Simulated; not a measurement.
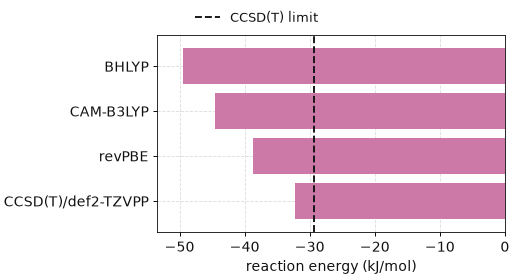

Electronic reaction energy of C₃H₉AlS (C[CH2][Al]([CH3])[SH]) + H₂ ([H][H]) → CH₅AlS ([CH3][AlH][SH]) + C₂H₆ (CC) (SMILES in brackets) at several levels (functionals in def2-TZVPP unless a basis is named), isolated molecules at PBE0-D4 triple-zeta geometries, minima by their frequencies, no zero-point or thermal terms. The line is frozen-core CCSD(T) at the basis limit (MP2 extrapolated from triple and quadruple zeta, plus CCSD(T) less MP2 in a smaller set). The distance of CCSD(T)/def2-TZVPP to the limit includes basis error.

> What do zero-point energy and temperature add?

Zero-point change 17.2 kJ/mol; at 298.15 K and 1 bar the CCSD(T) limit plus thermal terms gives an enthalpy of reaction of −17.7 and a free energy of −23.4 kJ/mol (harmonic PBE0-D4 modes, ideal gas).

> What range do the values span, the line included?

From −49.5 kJ/mol (BHLYP) to −29.3 kJ/mol (CCSD(T) limit).

Caveats: one conformer of each flexible molecule.
